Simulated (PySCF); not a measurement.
**NMR shielding calculation, with input and output: Si37H54**

The run: NMR shielding calculation of Si37H54. Method and program: GIAO KT3/pcSseg-1 NMR shielding, non-relativistic, gas phase (PySCF 2.14.0).

The geometry comes from this level: GFN2-xTB. Figures and captions count atoms from 1; the log counts them from 0 in places.

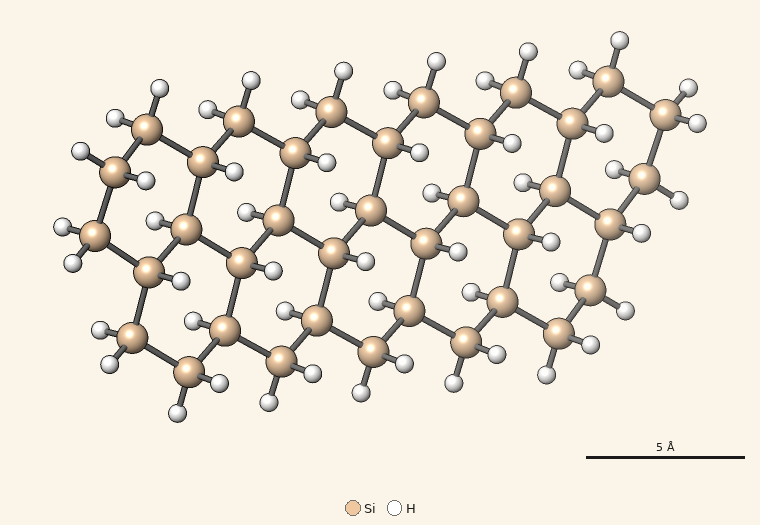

Fig. 1: The structure (ball-and-stick view, seen at a tilt).

## The input
```
{"job": {"kind": "nmr", "xc": "KT3", "basis": "pcSseg-1", "pop": false}, "charge": 0, "multiplicity": 1}
Si    -5.991978     3.087586    -0.221823
Si    -7.983177     4.159919     0.377509
Si    -9.891310     3.040169    -0.342133
Si    -9.958837     0.789172     0.277775
Si    -7.963198    -0.342286    -0.268378
Si    -5.985129     0.790927     0.313508
Si     7.963651    -0.342224    -0.268913
Si     5.985031     0.790691     0.312802
Si     3.992259    -0.327384    -0.254886
Si     3.993727    -2.618751     0.294837
Si     5.983013    -3.679606    -0.318945
Si     7.982015    -2.634022     0.280665
Si     1.997272     3.079918    -0.253972
Si     0.000594     4.134491     0.347706
Si    -1.996318     3.079470    -0.253398
Si    -1.992164     0.788446     0.300490
Si     0.000275    -0.336270    -0.256688
Si     1.993813     0.788694     0.299838
Si   -11.865936    -0.424180    -0.320971
Si   -11.886733    -2.632603     0.405330
Si    -9.965280    -3.728466    -0.311098
Si    -7.982416    -2.633445     0.280475
Si     5.992031     3.087848    -0.222542
Si     3.988523     4.134227     0.366319
Si    -3.988188     4.133712     0.367322
Si    -3.991055    -0.326214    -0.254782
Si    -3.993538    -2.619089     0.293536
Si    -1.998856    -3.677687    -0.309055
Si    -0.000192    -2.627837     0.295498
Si     1.999029    -3.678220    -0.307233
Si    11.866270    -0.424287    -0.322375
Si     9.959041     0.788783     0.276535
Si     9.964771    -3.729273    -0.310197
Si    11.886663    -2.633086     0.404629
Si    -5.983716    -3.679032    -0.319734
Si     9.891441     3.040170    -0.342799
Si     7.983448     4.159537     0.377412
H     -5.998892     3.066344    -1.709762
H     -8.016282     4.241430     1.849062
H     -7.970849     5.576340    -0.029671
H     -9.916178     3.074984    -1.815394
H    -11.137159     3.734870     0.026582
H     -9.944637     0.786574     1.765136
H     -7.945022    -0.325216    -1.758404
H     -5.995514     0.756828     1.803640
H      7.944927    -0.325986    -1.759064
H      5.996075     0.757138     1.802981
H      4.003399    -0.299757    -1.746028
H      4.001704    -2.596537     1.782507
H      5.986201    -3.778004    -1.790593
H      5.985683    -5.090526     0.108674
H      7.990413    -2.607247     1.768095
H      2.003924     3.058016    -1.741543
H     -0.000017     4.235105     1.819462
H      0.000248     5.546018    -0.078719
H     -2.004157     3.056732    -1.740973
H     -1.993810     0.767600     1.792140
H      0.000496    -0.316935    -1.748374
H      1.994776     0.768807     1.791639
H    -11.915420    -0.432682    -1.794487
H    -13.094029     0.297100     0.050097
H    -11.906694    -2.645210     1.878317
H    -13.126598    -3.346232     0.056243
H     -9.998360    -3.811687    -1.782814
H     -9.934112    -5.141748     0.101211
H     -7.991650    -2.607842     1.767840
H      5.998621     3.066353    -1.710731
H      3.976042     4.242369     1.837328
H      3.992108     5.543480    -0.067274
H     -3.975615     4.239954     1.838598
H     -3.991905     5.543633    -0.065040
H     -4.002785    -0.298162    -1.746165
H     -4.002033    -2.596371     1.781296
H     -2.001744    -3.784769    -1.780342
H     -2.007556    -5.087510     0.122924
H     -0.000787    -2.607545     1.783179
H      2.001659    -3.786348    -1.778584
H      2.007343    -5.088005     0.125684
H     11.915401    -0.433173    -1.796038
H     13.094666     0.296760     0.049116
H      9.945176     0.786175     1.763744
H      9.996881    -3.813873    -1.781809
H      9.935058    -5.142023     0.103615
H     11.907640    -2.644839     1.877769
H     13.126758    -3.346449     0.054678
H     -5.987428    -3.777704    -1.791351
H     -5.985564    -5.089811     0.108348
H      9.915315     3.075190    -1.816084
H     11.136882     3.735537     0.026042
H      8.015386     4.240013     1.849068
H      7.970512     5.576066    -0.029208
```

The first line tells a small driver script what to run in PySCF; the rest is the geometry in Å.

Hardware: 8 CPU threads, shared host.

Command:
```bash
OMP_NUM_THREADS=8 python <driver script> task.json out
```

## Output
```
start: PBE on a coarse grid of 88832 points
cycle   1  E = -10737.8804559050  dE =  1.331e+00  |g| = 5.231e-01  |ddm| = 9.532e+00
cycle   2  E = -10737.9325409027  dE = -5.208e-02  |g| = 3.101e-01  |ddm| = 1.069e+00
cycle   3  E = -10737.9528171913  dE = -2.028e-02  |g| = 1.320e-01  |ddm| = 6.786e-01
cycle   4  E = -10737.9601412861  dE = -7.324e-03  |g| = 3.324e-02  |ddm| = 3.776e-01
cycle   5  E = -10737.9605529276  dE = -4.116e-04  |g| = 1.420e-02  |ddm| = 1.014e-01
cycle   6  E = -10737.9606279912  dE = -7.506e-05  |g| = 3.903e-03  |ddm| = 3.205e-02
final grid: 663803 points
cycle   7  E = -10829.6673921362  dE = -2.003e-01  |g| = 7.301e-01  |ddm| = 1.855e+00
cycle   8  E = -10829.6880239274  dE = -2.063e-02  |g| = 3.433e-01  |ddm| = 8.508e-01
cycle   9  E = -10829.6956530110  dE = -7.629e-03  |g| = 4.025e-02  |ddm| = 3.554e-01
cycle  10  E = -10829.6962913335  dE = -6.383e-04  |g| = 1.021e-02  |ddm| = 9.352e-02
cycle  11  E = -10829.6963365440  dE = -4.521e-05  |g| = 2.516e-03  |ddm| = 2.747e-02
cycle  12  E = -10829.6963401206  dE = -3.577e-06  |g| = 9.788e-04  |ddm| = 7.182e-03
cycle  13  E = -10829.6963351582  dE =  4.962e-06  |g| = 4.214e-04  |ddm| = 3.045e-03
cycle  14  E = -10829.6963344147  dE =  7.435e-07  |g| = 1.020e-04  |ddm| = 1.122e-03
cycle  15  E = -10829.6963352892  dE = -8.745e-07  |g| = 2.904e-05  |ddm| = 2.667e-04
converged SCF energy = -10829.6963352892

GIAO shielding tensors (ppm)
atom      isotropic    diamagn.    paramagn.     s11        s22        s33       span
  0 Si     470.360     888.571    -418.211    435.515    485.562    490.002     54.487
  1 Si     466.255     883.781    -417.526    443.802    464.587    490.375     46.573
  2 Si     467.239     881.677    -414.438    444.704    467.158    489.856     45.152
  3 Si     471.467     885.889    -414.422    437.385    485.504    491.511     54.126
  4 Si     462.785     888.027    -425.242    418.521    483.115    486.720     68.199
  5 Si     458.897     889.132    -430.236    413.310    480.767    482.613     69.303
  6 Si     462.743     888.032    -425.289    418.441    483.081    486.706     68.265
  7 Si     458.945     889.124    -430.179    413.394    480.800    482.640     69.246
  8 Si     459.467     890.159    -430.692    413.759    480.770    483.873     70.114
  9 Si     468.080     889.752    -421.671    432.459    483.243    488.540     56.082
 10 Si     462.882     886.423    -423.541    431.980    467.183    489.482     57.502
 11 Si     470.392     887.827    -417.435    435.981    485.377    489.817     53.836
 12 Si     468.020     890.156    -422.137    432.380    482.793    488.886     56.506
 13 Si     463.080     887.639    -424.559    431.487    467.965    489.787     58.300
 14 Si     467.986     890.154    -422.168    432.325    482.810    488.822     56.497
 15 Si     459.519     890.725    -431.206    413.102    481.150    484.304     71.202
 16 Si     459.265     891.087    -431.822    412.332    481.567    483.895     71.562
 17 Si     459.542     890.730    -431.188    413.210    481.242    484.174     70.965
 18 Si     469.028     879.597    -410.570    444.755    470.474    491.854     47.100
 19 Si     472.449     880.492    -408.042    449.329    477.486    490.533     41.204
 20 Si     467.745     882.764    -415.019    444.512    466.944    491.779     47.267
 21 Si     470.442     887.833    -417.391    436.084    485.364    489.877     53.793
 22 Si     470.348     888.574    -418.226    435.591    485.556    489.897     54.306
 23 Si     462.815     886.777    -423.962    431.186    467.506    489.752     58.566
 24 Si     462.741     886.774    -424.033    431.056    467.537    489.629     58.572
 25 Si     459.293     890.146    -430.852    413.549    480.582    483.750     70.201
 26 Si     468.000     889.755    -421.756    432.322    483.226    488.451     56.129
 27 Si     462.774     888.014    -425.241    431.142    467.493    489.686     58.544
 28 Si     468.063     890.657    -422.594    431.375    482.731    490.083     58.707
 29 Si     462.762     888.013    -425.251    431.163    467.462    489.661     58.499
 30 Si     468.940     879.597    -410.657    444.689    470.421    491.711     47.022
 31 Si     471.533     885.890    -414.357    437.420    485.617    491.563     54.143
 32 Si     467.775     882.754    -414.979    444.480    467.037    491.808     47.328
 33 Si     472.371     880.477    -408.106    449.281    477.381    490.451     41.170
 34 Si     462.884     886.430    -423.546    431.959    467.243    489.452     57.493
 35 Si     467.238     881.691    -414.454    444.731    467.218    489.764     45.033
 36 Si     466.246     883.802    -417.556    443.816    464.612    490.310     46.494
 37 H       27.978      36.056      -8.077     25.408     27.761     30.765      5.358
 38 H       28.136      30.690      -2.554     25.088     26.736     32.583      7.496
 39 H       28.048      28.931      -0.882     22.851     26.457     34.836     11.985
 40 H       28.127      29.890      -1.762     25.560     26.299     32.522      6.962
 41 H       28.045      27.081       0.964     22.875     26.024     35.235     12.360
 42 H       28.092      32.237      -4.145     25.732     27.129     31.414      5.681
 43 H       27.904      36.299      -8.394     26.132     27.621     29.960      3.828
 44 H       27.787      37.781      -9.994     26.039     27.823     29.499      3.460
 45 H       27.903      36.298      -8.395     26.130     27.621     29.958      3.827
 46 H       27.787      37.775      -9.987     26.042     27.822     29.498      3.457
 47 H       27.740      38.969     -11.228     25.868     28.167     29.185      3.317
 48 H       27.912      37.383      -9.471     25.183     28.040     30.513      5.331
 49 H       28.115      34.533      -6.418     24.373     28.032     31.939      7.565
 50 H       28.108      33.246      -5.138     22.261     27.677     34.387     12.126
 51 H       28.026      35.275      -7.248     25.291     27.742     31.046      5.755
 52 H       27.908      37.632      -9.724     25.176     28.047     30.500      5.324
 53 H       28.134      35.759      -7.626     24.321     28.233     31.848      7.527
 54 H       28.128      34.164      -6.035     22.213     27.791     34.381     12.168
 55 H       27.907      37.634      -9.727     25.178     28.048     30.495      5.317
 56 H       27.742      39.537     -11.795     25.842     28.250     29.135      3.293
 57 H       27.733      39.845     -12.112     25.824     28.268     29.106      3.282
 58 H       27.741      39.541     -11.799     25.843     28.249     29.132      3.289
 59 H       28.202      26.768       1.434     25.283     26.540     32.783      7.500
 60 H       28.102      24.126       3.977     22.960     26.204     35.144     12.183
 61 H       28.168      27.983       0.185     25.132     26.386     32.986      7.854
 62 H       28.007      24.005       4.002     23.485     24.938     35.598     12.113
 63 H       28.192      29.245      -1.053     24.968     26.839     32.767      7.799
 64 H       28.085      27.809       0.277     22.940     26.588     34.729     11.789
 65 H       28.028      35.282      -7.254     25.290     27.743     31.050      5.760
 66 H       27.976      36.052      -8.076     25.407     27.757     30.764      5.357
 67 H       28.124      34.832      -6.708     24.351     28.054     31.967      7.616
 68 H       28.116      33.332      -5.215     22.255     27.669     34.425     12.169
 69 H       28.122      34.833      -6.711     24.352     28.052     31.961      7.609
 70 H       28.112      33.330      -5.218     22.251     27.666     34.419     12.169
 71 H       27.736      38.960     -11.224     25.865     28.165     29.179      3.314
 72 H       27.911      37.390      -9.479     25.185     28.041     30.507      5.323
 73 H       28.125      36.079      -7.955     24.280     28.235     31.859      7.580
 74 H       28.122      34.640      -6.518     22.198     27.833     34.336     12.138
 75 H       27.904      38.217     -10.313     25.130     28.146     30.436      5.305
 76 H       28.123      36.078      -7.955     24.278     28.236     31.856      7.579
 77 H       28.120      34.637      -6.517     22.197     27.829     34.332     12.135
 78 H       28.199      26.765       1.434     25.280     26.537     32.779      7.499
 79 H       28.099      24.125       3.974     22.959     26.200     35.137     12.178
 80 H       28.093      32.239      -4.146     25.735     27.130     31.415      5.679
 81 H       28.192      29.233      -1.041     24.966     26.841     32.768      7.802
 82 H       28.087      27.805       0.282     22.940     26.588     34.732     11.792
 83 H       28.165      27.970       0.195     25.131     26.382     32.982      7.851
 84 H       28.003      23.989       4.014     23.483     24.937     35.590     12.107
 85 H       28.115      34.538      -6.423     24.370     28.034     31.943      7.572
 86 H       28.108      33.249      -5.141     22.261     27.678     34.385     12.124
 87 H       28.127      29.896      -1.768     25.561     26.300     32.521      6.960
 88 H       28.045      27.088       0.957     22.875     26.024     35.235     12.360
 89 H       28.136      30.703      -2.567     25.089     26.738     32.581      7.492
 90 H       28.049      28.945      -0.896     22.851     26.460     34.836     11.986
```

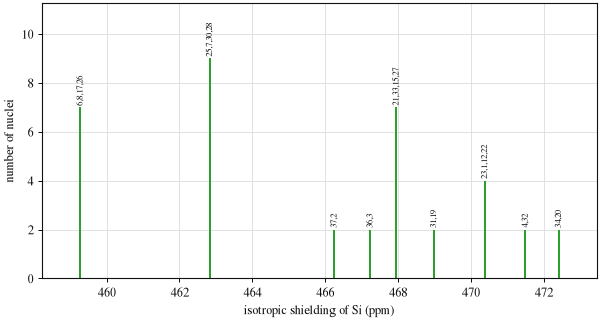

Fig. 2: Isotropic shieldings of the silicon nuclei in this fixed geometry, labelled by atom number; shielding grows to the right, so chemical shift grows to the left. The least shielded is Si6 (458.9 ppm), the most shielded Si20 (472.4 ppm).

## Key numbers

| quantity | value |
| --- | --- |
| outcome | converged |
| total energy | −10829.696335 hartree |
| HOMO | −6.24 eV |
| LUMO | −2.89 eV |
| dipole moment | 0.24 D |
| isotropic shielding, Si | 458.9 to 472.4 ppm |
| isotropic shielding, H | 27.7 to 28.2 ppm |
| wall time | 56 s (CPU time 4.6 min) |
| peak memory | 4.2 GiB |

Hardware used: 8 threads of Arm Neoverse V1. The machine was shared with other jobs.
